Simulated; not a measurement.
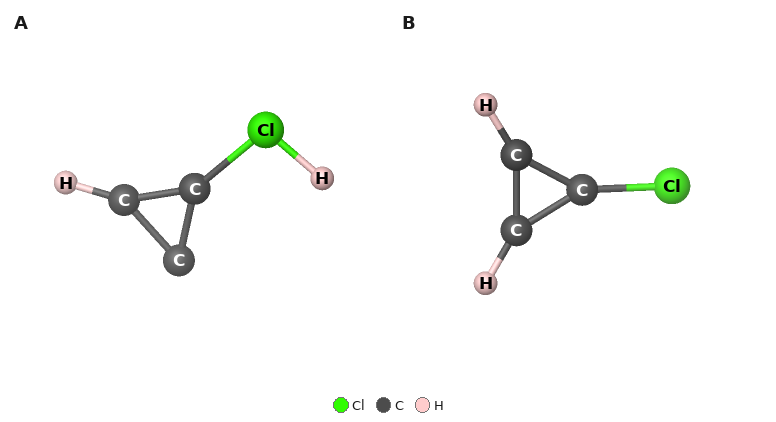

2 stationary structures of one formula. Charge +1, singlet. Geometries: PBE0-D4/def2-TZVP. Electronic energies: RHF-CCSD(T) (frozen core)/def2-TZVPP, without zero-point energy. No frequency run is at hand to confirm each as a minimum.

Question: Rank them by energy, lowest first.

Answer: B is lowest (C2v); A lies 92.3 kcal/mol above it (Cs).

Give E(B) − E(A) in kcal/mol at these levels too: ωB97M-V/def2-TZVPP; B3LYP-D4/def2-TZVPP; PBE-D4/def2-TZVPP; PBE0-D4/def2-TZVPP; RHF-CCSD(T) (frozen core)/def2-TZVPP; r2SCAN-D4/def2-TZVPP; PBE0-D4/def2-TZVP.

```tsv
level	E(B) − E(A) (kcal/mol)
ωB97M-V/def2-TZVPP	−93.1
B3LYP-D4/def2-TZVPP	−94.0
PBE-D4/def2-TZVPP	−91.8
PBE0-D4/def2-TZVPP	−95.1
RHF-CCSD(T) (frozen core)/def2-TZVPP	−92.3
r2SCAN-D4/def2-TZVPP	−93.8
PBE0-D4/def2-TZVP	−95.4
```

Cost: 14 timed runs behind this (inputs of 6 atoms) took 1.4 to 25 s of wall time each (median 3.2 s), on 2 threads of Arm Neoverse V2. The hosts were shared, so the times are rough. The program was a development build.
